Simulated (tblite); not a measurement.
**Run report: C5H8OSi, geometry relaxation (part 1 of 3)**

The run: geometry relaxation of C5H8OSi, SMILES C=CO[SiH2]C#CC. Method and program: GFN2-xTB geometry optimisation, gas phase (tblite 0.8.0).

It belongs to a series of runs on one base structure; here: constitutional isomer.

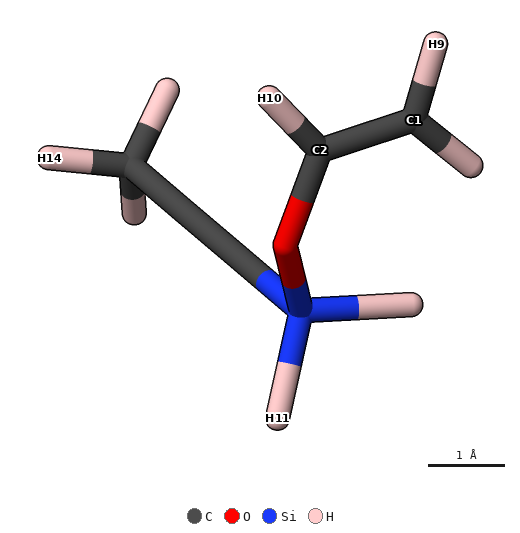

Figure 1. The starting structure (stick view, seen at a tilt; atoms are numbered from 1 in the order of the input). Bond lengths as drawn: C–C 1.21 to 1.48 Å, C–H 1.08 to 1.13 Å, C–O 1.38 Å, C–Si 1.81 Å, H–Si 1.46 to 1.50 Å and O–Si 1.68 Å.

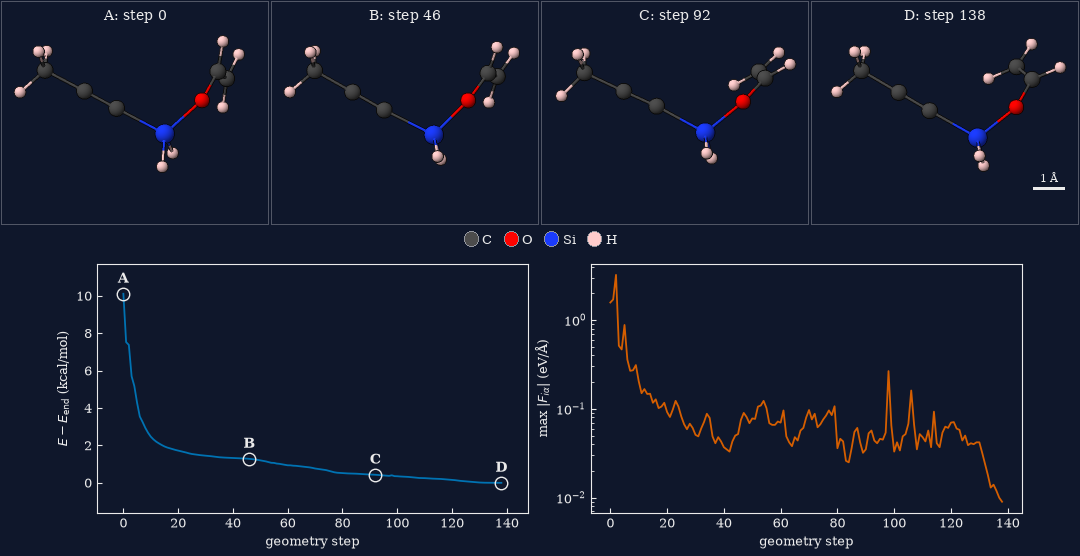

Figure 2. Frames of the relaxation (ball-and-stick view, seen at a tilt) above the curves, on which the letters mark them (steps are counted from 0).

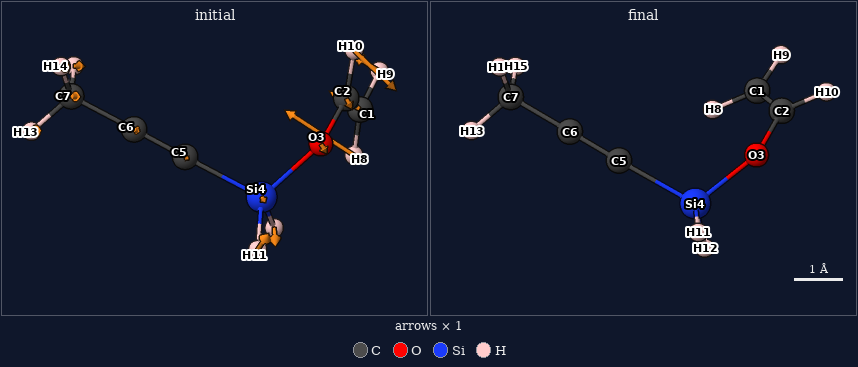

Figure 3. Before (left) and after (right) the relaxation, at one scale (ball-and-stick view, seen at a tilt). The orange arrows give the displacements, at true length. Over 138 geometry steps the energy falls by 10.1 kcal/mol. The largest force component goes from 1.6 to 0.009 eV/Å. The largest move after the best rigid fit is that of H8, 1.76 Å. Largest moves by element: H 1.76 Å, C 0.78 Å, O 0.28 Å, Si 0.19 Å. Among the contacts that change: O3–Si4 1.685 → 1.635 Å, C2–O3 1.380 → 1.340 Å, C6–C7 1.485 → 1.446 Å, Si4–C5 1.812 → 1.849 Å. Among the angles that change: O3–Si4–H11 115.1° → 98.8°, H11–Si4–H12 106.0° → 115.2°, O3–C2–H10 118.8° → 111.7°. (Atoms are counted from 1 in the order of the input.)

The input that produced these results follows, with the program's output.

## Input
```
{"job": {"kind": "relax", "xc": "GFN2-xTB", "basis": "xTB"}, "charge": 0, "multiplicity": 1}
C     -2.781900     0.542500     0.692600
C     -2.376300     0.679300    -0.567400
O     -1.791500    -0.340900    -1.290500
Si    -0.604600    -1.438100    -0.816000
C      0.985800    -0.603300    -0.580700
C      2.047400    -0.034900    -0.432700
C      3.350700     0.649000    -0.238400
H     -2.713800    -0.374400     1.257500
H     -3.223400     1.391400     1.200400
H     -2.490300     1.645900    -1.031100
H     -0.453900    -2.605200    -1.687000
H     -0.992100    -1.975500     0.533500
H      4.159500    -0.078100    -0.035500
H      3.654700     1.198700    -1.165900
H      3.225200     1.351500     0.633500
```

The first line tells a small driver script what to run in tblite; the rest is the geometry in Å.

Run as:
```bash
OMP_NUM_THREADS=1 python <driver script> task.json out
```

## What the program printed
```
step      E/eV     max force
  0    -558.41005    1.801
  1    -558.52225    1.890
  2    -558.52873    3.703
  3    -558.60131    0.629
  4    -558.62422    0.579
  5    -558.66285    0.999
  6    -558.69488    0.448
  7    -558.70736    0.326
  8    -558.72106    0.299
  9    -558.73243    0.324
 10    -558.74150    0.227
 11    -558.74801    0.191
 12    -558.75318    0.223
 13    -558.75723    0.203
 14    -558.76092    0.193
 15    -558.76419    0.145
 16    -558.76672    0.134
 17    -558.76864    0.103
 18    -558.77046    0.135
 19    -558.77232    0.143
 20    -558.77396    0.096
 21    -558.77538    0.089
 22    -558.77681    0.104
 23    -558.77850    0.151
 24    -558.78030    0.145
 25    -558.78171    0.087
 26    -558.78267    0.081
 27    -558.78351    0.081
 28    -558.78436    0.072
 29    -558.78508    0.065
 30    -558.78566    0.058
 31    -558.78620    0.069
 32    -558.78686    0.067
 33    -558.78768    0.076
 34    -558.78855    0.092
 35    -558.78927    0.080
 36    -558.78977    0.056
 37    -558.79012    0.052
 38    -558.79041    0.059
 39    -558.79070    0.060
 40    -558.79099    0.050
 41    -558.79125    0.037
 42    -558.79148    0.038
 43    -558.79173    0.055
 44    -558.79204    0.066
 45    -558.79246    0.066
 46    -558.79299    0.083
 47    -558.79361    0.100
 48    -558.79438    0.095
 49    -558.79534    0.089
 50    -558.79643    0.086
 51    -558.79756    0.084
 52    -558.79886    0.113
 53    -558.80054    0.121
 54    -558.80215    0.136
 55    -558.80241    0.128
 56    -558.80394    0.092
 57    -558.80455    0.088
 58    -558.80581    0.072
 59    -558.80687    0.076
 60    -558.80794    0.078
 61    -558.80803    0.152
 62    -558.80886    0.058
 63    -558.80916    0.051
 64    -558.80988    0.044
 65    -558.81073    0.052
 66    -558.81133    0.052
 67    -558.81194    0.067
 68    -558.81280    0.075
 69    -558.81393    0.109
 70    -558.81538    0.143
 71    -558.81636    0.093
 72    -558.81746    0.110
 73    -558.81827    0.080
 74    -558.81908    0.097
 75    -558.82071    0.091
 76    -558.82257    0.110
 77    -558.82413    0.144
 78    -558.82516    0.110
 79    -558.82558    0.107
 80    -558.82623    0.048
 81    -558.82655    0.048
 82    -558.82684    0.049
 83    -558.82697    0.036
 84    -558.82716    0.033
 85    -558.82742    0.043
 86    -558.82786    0.061
 87    -558.82836    0.065
 88    -558.82875    0.050
 89    -558.82902    0.040
 90    -558.82927    0.036
 91    -558.82952    0.053
 92    -558.82990    0.059
 93    -558.83043    0.046
 94    -558.83103    0.049
 95    -558.83143    0.059
 96    -558.83202    0.059
 97    -558.83250    0.067
 98    -558.83114    0.293
 99    -558.83312    0.086
100    -558.83334    0.039
101    -558.83388    0.049
102    -558.83415    0.050
103    -558.83452    0.058
104    -558.83488    0.055
105    -558.83543    0.084
106    -558.83609    0.182
107    -558.83681    0.074
108    -558.83739    0.038
109    -558.83751    0.055
110    -558.83773    0.058
111    -558.83820    0.057
112    -558.83858    0.064
113    -558.83891    0.043
114    -558.83916    0.096
115    -558.83938    0.050
116    -558.83968    0.039
117    -558.84017    0.055
118    -558.84053    0.065
119    -558.84106    0.076
120    -558.84163    0.089
121    -558.84238    0.089
122    -558.84323    0.078
123    -558.84402    0.065
124    -558.84465    0.052
125    -558.84520    0.051
126    -558.84572    0.053
127    -558.84626    0.056
128    -558.84686    0.052
129    -558.84743    0.052
130    -558.84787    0.049
131    -558.84816    0.034
132    -558.84835    0.028
133    -558.84847    0.020
134    -558.84853    0.016
135    -558.84857    0.015
136    -558.84860    0.012
137    -558.84861    0.011
138    -558.84862    0.010
```

## Trajectory as extended XYZ (Å, eV, eV/Å), 32 of the 139 frames kept, from step=0 to step=138
```
15
Properties=species:S:1:pos:R:3:forces:R:3 step=0 energy=-558.41005
C    -2.7819    0.5425    0.6926   -0.0840   0.2970  -0.2130
C    -2.3763    0.6793   -0.5674    0.3460  -1.2350   0.7910
O    -1.7915   -0.3409   -1.2905    0.3660   0.2870   0.3260
Si   -0.6046   -1.4381   -0.8160   -1.5740  -0.1300   0.6820
C     0.9858   -0.6033   -0.5807    1.5450   0.9200   0.0920
C     2.0474   -0.0349   -0.4327    0.5600   0.1440  -0.0600
C     3.3507    0.6490   -0.2384   -0.6090   0.0570  -0.0130
H    -2.7138   -0.3744    1.2575    0.0730   0.1220  -0.1960
H    -3.2234    1.3914    1.2004    0.0480  -0.2300  -0.1210
H    -2.4903    1.6459   -1.0311    0.1870  -0.1760  -0.5790
H    -0.4539   -2.6052   -1.6870   -0.2910   0.3920  -0.2930
H    -0.9921   -1.9755    0.5335    0.1220   0.1560  -0.3840
H     4.1595   -0.0781   -0.0355   -0.5540   0.2820   0.0820
H     3.6547    1.1987   -1.1659   -0.4640  -0.2870   0.8190
H     3.2252    1.3515    0.6335    0.3290  -0.5980  -0.9330
15
Properties=species:S:1:pos:R:3:forces:R:3 step=4 energy=-558.62422
C    -2.7857    0.5444    0.6920   -0.1650  -0.0300   0.4500
C    -2.3616    0.6535   -0.5472    0.2650  -0.1140  -0.3280
O    -1.7697   -0.3323   -1.2753    0.1680   0.0370   0.1630
Si   -0.6338   -1.4310   -0.7843    0.2400   0.1040   0.1210
C     1.0111   -0.5828   -0.5838   -0.4550  -0.1670  -0.1020
C     2.0699   -0.0301   -0.4376    0.3950   0.1670   0.0080
C     3.3404    0.6460   -0.2401   -0.2080  -0.0990  -0.0310
H    -2.7098   -0.3706    1.2512    0.0410  -0.0060   0.0030
H    -3.2260    1.3865    1.1963   -0.0510  -0.0540  -0.0620
H    -2.4745    1.6091   -1.0573    0.1480  -0.2990  -0.2760
H    -0.4779   -2.5712   -1.7031   -0.3120   0.4660  -0.1440
H    -0.9905   -1.9715    0.5261   -0.0360  -0.0330   0.1470
H     4.1314   -0.0675   -0.0285    0.0020  -0.1600   0.1100
H     3.6307    1.1926   -1.1342   -0.1090   0.1160  -0.0630
H     3.2415    1.3330    0.5982    0.0780   0.0720   0.0020
15
Properties=species:S:1:pos:R:3:forces:R:3 step=9 energy=-558.73243
C    -2.7865    0.5384    0.7011    0.0910   0.0410  -0.2420
C    -2.3297    0.6300   -0.5388   -0.1130   0.1210   0.0400
O    -1.7137   -0.3427   -1.2333   -0.1200  -0.0470   0.0190
Si   -0.6131   -1.4342   -0.7257    0.1440   0.0030   0.0280
C     1.0100   -0.5676   -0.5920    0.2410   0.0030   0.1380
C     2.0800   -0.0298   -0.4422   -0.3110  -0.0760   0.0470
C     3.3389    0.6435   -0.2423    0.1230   0.0320   0.0090
H    -2.6965   -0.3747    1.2647    0.0300   0.0940   0.0060
H    -3.2540    1.3772    1.1822   -0.0550  -0.0450  -0.0560
H    -2.4338    1.5299   -1.1412   -0.0510  -0.0010   0.1460
H    -0.5836   -2.4332   -1.7726   -0.1170  -0.0430  -0.2130
H    -0.9919   -1.9832    0.5710    0.0720  -0.1120   0.1460
H     4.1123   -0.0959   -0.0100   -0.0420   0.1780  -0.1240
H     3.5987    1.2078   -1.1408    0.1100  -0.1090   0.0670
H     3.2586    1.3427    0.5921   -0.0020  -0.0390  -0.0110
15
Properties=species:S:1:pos:R:3:forces:R:3 step=13 energy=-558.75723
C    -2.7816    0.5446    0.6888   -0.0880   0.0270   0.1080
C    -2.3315    0.6308   -0.5483    0.0350  -0.0740  -0.0110
O    -1.7180   -0.3609   -1.2181    0.0320   0.0000  -0.0010
Si   -0.6039   -1.4497   -0.7131   -0.0940  -0.0300  -0.0420
C     1.0220   -0.5839   -0.5684   -0.1020  -0.1360   0.0730
C     2.0749   -0.0175   -0.4253    0.0910   0.0160   0.0070
C     3.3424    0.6517   -0.2408   -0.0830  -0.0230  -0.0100
H    -2.6855   -0.3564    1.2677    0.0530  -0.0010  -0.0230
H    -3.2735    1.3683    1.1656   -0.0600   0.1010  -0.0270
H    -2.4382    1.5319   -1.1419   -0.0250  -0.0020  -0.0230
H    -0.6323   -2.4004   -1.8230   -0.0290   0.0780   0.0780
H    -0.9709   -2.0066    0.6020    0.1350  -0.0350  -0.1470
H     4.1151   -0.0833   -0.0269    0.0650  -0.0310   0.0410
H     3.6164    1.1959   -1.1427   -0.0030   0.0630  -0.0060
H     3.2602    1.3435    0.5968    0.0740   0.0480  -0.0180
15
Properties=species:S:1:pos:R:3:forces:R:3 step=18 energy=-558.77046
C    -2.7934    0.5552    0.6913    0.0080   0.0150  -0.0120
C    -2.3351    0.6274   -0.5451   -0.0350   0.0470   0.0010
O    -1.7160   -0.3643   -1.2049    0.0000   0.0410   0.0370
Si   -0.6084   -1.4588   -0.7134    0.1000   0.0860  -0.0270
C     1.0285   -0.6154   -0.5322    0.0480   0.0300  -0.0060
C     2.0722   -0.0222   -0.4157    0.0520  -0.0190   0.0260
C     3.3420    0.6524   -0.2413    0.0000  -0.0140   0.0020
H    -2.6679   -0.3427    1.2708   -0.0360   0.0620   0.0480
H    -3.3007    1.3849    1.1459    0.0010  -0.0290  -0.0040
H    -2.4465    1.5205   -1.1508   -0.0440  -0.0020  -0.0240
H    -0.6728   -2.3653   -1.8453    0.0180  -0.0740  -0.0520
H    -0.9251   -2.0401    0.5909   -0.0070  -0.1060   0.0270
H     4.1224   -0.0797   -0.0269   -0.0310   0.0170  -0.0020
H     3.6172    1.2018   -1.1426   -0.0640  -0.0330   0.0080
H     3.2794    1.3542    0.5917   -0.0110  -0.0220  -0.0220
15
Properties=species:S:1:pos:R:3:forces:R:3 step=22 energy=-558.77681
C    -2.8003    0.5657    0.6937   -0.0090   0.0360  -0.0020
C    -2.3457    0.6358   -0.5438    0.0390  -0.0380  -0.0090
O    -1.7127   -0.3545   -1.1924    0.0780  -0.0230   0.0070
Si   -0.5988   -1.4541   -0.7218   -0.0250  -0.0980   0.0260
C     1.0411   -0.6254   -0.5165   -0.0430   0.0160  -0.0640
C     2.0840   -0.0316   -0.4045   -0.0290  -0.0050   0.0250
C     3.3464    0.6518   -0.2397   -0.0030  -0.0010   0.0120
H    -2.6683   -0.3223    1.2863   -0.0040   0.0420   0.0130
H    -3.3162    1.3935    1.1379   -0.0410   0.0270   0.0350
H    -2.4667    1.5205   -1.1608   -0.0500  -0.0150   0.0090
H    -0.6791   -2.3689   -1.8570    0.0380   0.0710   0.0390
H    -0.8992   -2.0815    0.5747   -0.0170  -0.0030  -0.0780
H     4.1253   -0.0787   -0.0250    0.0630   0.0240  -0.0190
H     3.6005    1.1997   -1.1465    0.0150  -0.0320  -0.0200
H     3.2853    1.3580    0.5878   -0.0130   0.0000   0.0260
15
Properties=species:S:1:pos:R:3:forces:R:3 step=27 energy=-558.78351
C    -2.8106    0.5879    0.6961   -0.0090  -0.0120   0.0440
C    -2.3479    0.6369   -0.5401   -0.0180   0.0040   0.0190
O    -1.6860   -0.3459   -1.1678   -0.0360   0.0160   0.0140
Si   -0.5889   -1.4684   -0.7202    0.0090   0.0590  -0.0130
C     1.0469   -0.6326   -0.5165   -0.0110  -0.0230  -0.0060
C     2.0902   -0.0444   -0.3828    0.0390   0.0120  -0.0090
C     3.3508    0.6494   -0.2349   -0.0330  -0.0180  -0.0070
H    -2.6659   -0.2822    1.3112    0.0410  -0.0020   0.0220
H    -3.3496    1.4087    1.1297   -0.0080   0.0130  -0.0590
H    -2.5020    1.5028   -1.1766    0.0000  -0.0140  -0.0060
H    -0.6839   -2.3437   -1.8778    0.0500  -0.0190  -0.0570
H    -0.8772   -2.1409    0.5472   -0.0580  -0.0250   0.0510
H     4.1454   -0.0681   -0.0289    0.0050   0.0240  -0.0010
H     3.5838    1.1866   -1.1549    0.0190   0.0000   0.0280
H     3.2905    1.3618    0.5886    0.0090  -0.0150  -0.0210
```

Timing: the GFN2-xTB geometry optimisation behind this (15 atoms in its input) took 2.9 s (wall time) on one thread of Intel Xeon at 2.5 GHz, with a peak memory of 0.18 GiB. The host was shared with other jobs, which can slow a run.
